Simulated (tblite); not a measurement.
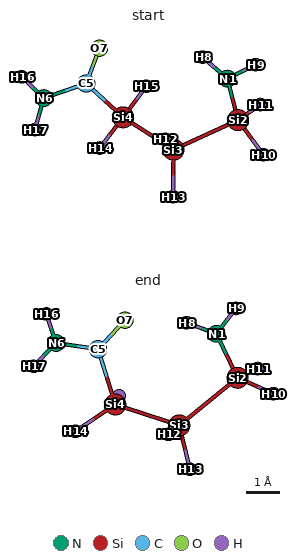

The structure of CH10N2OSi3 before (top) and after (bottom) a relaxation, at one scale.

A ball-and-stick model, seen at a tilt.

Theory: GFN2-xTB geometry optimisation, gas phase in tblite 0.8.0. 

**Describe what moved and what it gained.**

H15 moves most after the best rigid fit: 1.70 Å. Largest moves by element: H 1.70 Å, O 1.02 Å, N 0.74 Å, Si 0.72 Å, C 0.46 Å. Some distances before and after: Si4–C5 1.825 → 1.919 Å, Si3–Si4 2.223 → 2.315 Å, Si2–Si3 2.243 → 2.315 Å, N1–Si2 1.780 → 1.714 Å. Bond angles that change, for instance: H12–Si3–H13 113.7° → 102.2°, Si2–Si3–Si4 107.3° → 116.4°, C5–Si4–H14 112.1° → 103.6°. Among other motions, groups turn about Si3–Si4 by about 60°, Si4–C5 by about 30°. Over 145 geometry steps the energy falls by 88.5 kJ/mol. The run took 1 s on 1 thread of Intel(R) Xeon(R) 6975P-C, on a shared host.
